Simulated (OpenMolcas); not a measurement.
# Multiconfigurational calculation for Cm⁴⁺ complex (part 2 of 2)

The same run, continued: Cm⁴⁺ with 4 ligands (Cl; tetrahedron, 2.48 Å), with no charges around it. Method: state-averaged CASSCF, active space 6 electrons in the shell 5f, basis ANO-RCC-VDZP on the metal and ANO-RCC-VDZP on the ligands, DKH2 scalar Hamiltonian, spin-orbit coupling by RASSI with atomic mean-field integrals (OpenMolcas).

## Log (extracts), continued
```
--- RASSI ---
SPIN-FREE ENERGIES:
  (Shifted by EMIN (a.u.) =     -33035.1216085315)

 SF State       Relative EMIN(au)   Rel lowest level(eV)    D:o, cm**(-1)

     1             0.0000000000        0.0000000000              0.0000
     2             0.0035992565        0.0979407583            789.9455
     3             0.0035992565        0.0979407583            789.9455
     4             0.0035992565        0.0979407583            789.9455
     5             0.0049420447        0.1344798877           1084.6534
     6             0.0049420447        0.1344798877           1084.6534
     7             0.0049420447        0.1344798877           1084.6534
     8             0.0907206342        2.4686342168          19910.8777
     9             0.0907206342        2.4686342168          19910.8777
    10             0.0919526718        2.5021596693          20181.2788
    11             0.0919526718        2.5021596693          20181.2788
    12             0.0919526718        2.5021596693          20181.2788
    13             0.0998473846        2.7169857477          21913.9679
    14             0.0998609903        2.7173559773          21916.9540
    15             0.0998609903        2.7173559773          21916.9540
    16             0.0998609903        2.7173559773          21916.9540
    17             0.0998697291        2.7175937736          21918.8720
    18             0.0998697291        2.7175937736          21918.8720
    19             0.1023822310        2.7859624319          22470.3024
    20             0.1023822310        2.7859624319          22470.3024
    21             0.1023822310        2.7859624319          22470.3024
    22             0.1029119668        2.8003772774          22586.5660
    23             0.1029119668        2.8003772774          22586.5660
    24             0.1029119668        2.8003772774          22586.5660
    25             0.1036856264        2.8214296278          22756.3646
    26             0.1036856264        2.8214296278          22756.3646
    27             0.1038595341        2.8261618978          22794.5330
    28             0.1038595341        2.8261618978          22794.5330
    29             0.1038595341        2.8261618978          22794.5330
    30             0.1061663389        2.8889332537          23300.8181
    31             0.1061663389        2.8889332537          23300.8181
    32             0.1061663389        2.8889332537          23300.8181
    33             0.1073937008        2.9223314734          23570.1929
    34             0.1073937008        2.9223314734          23570.1929
    35             0.1078748354        2.9354238122          23675.7897
    36             0.1078748354        2.9354238122          23675.7897
    37             0.1078748354        2.9354238122          23675.7897
    38             0.1087067053        2.9580601465          23858.3641
    39             0.1202556245        3.2723222464          26393.0589
    40             0.1202556245        3.2723222464          26393.0589
Eigenvalues of complex Hamiltonian:
   -----------------------------------
  (Shifted by EMIN (a.u.) =     -33035.1216085315)

 SO State       Relative EMIN(au)   Rel lowest level(eV)    D:o, cm**(-1)

     1            -0.0692570505        0.0000000000              0.0000
     2            -0.0572202673        0.3275375570           2641.7686
     3            -0.0572202673        0.3275375573           2641.7686
     4            -0.0572202673        0.3275375575           2641.7686
     5            -0.0422590967        0.7346517496           5925.3660
     6            -0.0422590967        0.7346517497           5925.3660
     7            -0.0422590966        0.7346517500           5925.3660
     8            -0.0410214757        0.7683291315           6196.9924
     9            -0.0410214757        0.7683291312           6196.9924
    10            -0.0283972010        1.1118531469           8967.7004
    11            -0.0283972010        1.1118531471           8967.7004
    12            -0.0283972010        1.1118531472           8967.7004
    13            -0.0281528387        1.1185025843           9021.3317
    14            -0.0281528387        1.1185025842           9021.3317
    15            -0.0281528387        1.1185025844           9021.3317
    16            -0.0275885364        1.1338580319           9145.1818
    17            -0.0186734192        1.3764507282          11101.8238
    18            -0.0175272342        1.4076400114          11353.3824
    19            -0.0175272342        1.4076400109          11353.3824
    20            -0.0175272342        1.4076400111          11353.3824
    21            -0.0167671458        1.4283230715          11520.2025
    22            -0.0167671458        1.4283230717          11520.2025
    23            -0.0160410974        1.4480798547          11679.5517
    24            -0.0160410974        1.4480798550          11679.5517
    25            -0.0160410974        1.4480798549          11679.5517
    26            -0.0082382290        1.6604067191          13392.0833
    27            -0.0082382290        1.6604067193          13392.0833
    28            -0.0082382290        1.6604067193          13392.0833
    29            -0.0080842912        1.6645955818          13425.8688
    30            -0.0080842911        1.6645955822          13425.8688
    31            -0.0080842912        1.6645955819          13425.8688
    32            -0.0066924534        1.7024694174          13731.3419
    33            -0.0066924534        1.7024694173          13731.3419
    34            -0.0065809898        1.7055024954          13755.8053
    35            -0.0065809898        1.7055024952          13755.8053
    36            -0.0065809898        1.7055024954          13755.8053
    37            -0.0005151120        1.8705634408          15087.1116
    38            -0.0005151120        1.8705634405          15087.1116
    39            -0.0005151119        1.8705634414          15087.1116
    40            -0.0004951501        1.8711066319          15091.4928
    41            -0.0003564665        1.8748804025          15121.9303
Weights of the five most important spin-orbit-free states for each spin-orbit state.

 SO State  Total energy (au)           Spin-free states, spin, and weights
 -------------------------------------------------------------------------------------------------------
    1        -0.069257       1 3.0  0.0934    4 3.0  0.0801    2 3.0  0.0801    3 3.0  0.0801    7 3.0  0.0760
    2        -0.057220       4 3.0  0.1504    7 3.0  0.1258    1 3.0  0.1187    8 2.0  0.0885    3 3.0  0.0866
    3        -0.057220       3 3.0  0.1395    5 3.0  0.1224    1 3.0  0.1187    6 3.0  0.1097    9 2.0  0.0958
    4        -0.057220       2 3.0  0.1415    1 3.0  0.1187    7 3.0  0.1063   10 2.0  0.0927    5 3.0  0.0890
    5        -0.042259       1 3.0  0.2529    4 3.0  0.2058    5 3.0  0.1270    2 3.0  0.1029    3 3.0  0.0773
    6        -0.042259       1 3.0  0.2529    2 3.0  0.1803    7 3.0  0.1641    3 3.0  0.1556    4 3.0  0.0500
    7        -0.042259       1 3.0  0.2529    3 3.0  0.1531    4 3.0  0.1301    6 3.0  0.1269    2 3.0  0.1027
    8        -0.041021       2 3.0  0.1821    5 3.0  0.1812    6 3.0  0.1687    7 3.0  0.1638    4 3.0  0.0664
    9        -0.041021       7 3.0  0.1787    6 3.0  0.1738    5 3.0  0.1612    3 3.0  0.1449    4 3.0  0.1408
   10        -0.028397       1 3.0  0.1971    4 3.0  0.1491    3 3.0  0.1485    7 3.0  0.1407    2 3.0  0.1182
   11        -0.028397       1 3.0  0.1971    2 3.0  0.1485    4 3.0  0.1391    3 3.0  0.1282    6 3.0  0.1068
   12        -0.028397       1 3.0  0.1971    2 3.0  0.1492    3 3.0  0.1390    4 3.0  0.1276    6 3.0  0.1099
```

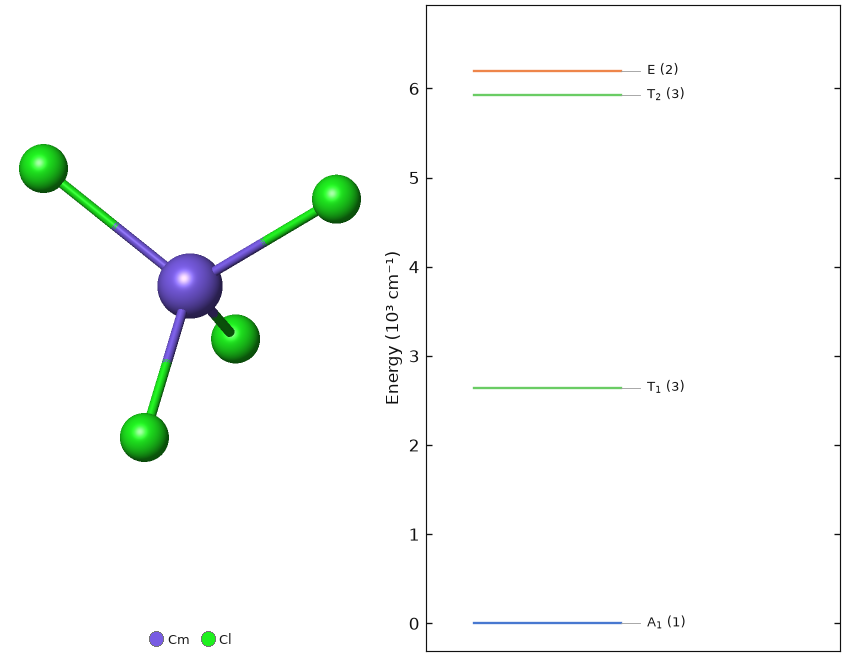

Figure 1. Cm⁴⁺ (5f⁶) with 4 ligands, Cl⁻, at 2.48 Å (arrangement: tetrahedron, Td), and its levels. Labels give the representation in O, Td, D4 or D3 as the site allows (double group for half-integer spin) where it could be assigned and, in brackets, the degeneracy; spin-free states, where drawn, share the zero of the spin-orbit levels. The ground level is A₁, non-degenerate, 56 % from states of spin multiplicity 7 (of the 140 states of multiplicity 5, 91 enter the spin-orbit step), effective J = 0.03, with |mJ| = 0 the largest share (100 %). The next level lies at 2,640 cm⁻¹ (T₁). The active orbitals hold 97 to 99 % metal character (Löwdin), and the Mulliken charge of the metal is +1.79.

## Results in brief

```tsv
quantity	value
outcome	converged
energy of the lowest spin-free term	−33035.12161 hartree
energy of the lowest spin-orbit level	−33035.19087 hartree
largest spread among components of a term	0.0 cm⁻¹
hardware	1 thread of Arm Neoverse V1, 24 GiB of memory available, shared host
wall time	3.8 min
peak memory	1 GiB
```

## Notes

Without dynamic correlation the splittings between terms come out too large, often by 20 to 50 %. Caveats: high states of lower spin cut, order of 5f levels may be wrong; covalent bonds, ligand orbitals missing from the active space; distances are set from ionic radii, not optimised; spin-free states above about 39,000 cm⁻¹ are left out of the spin-orbit step.
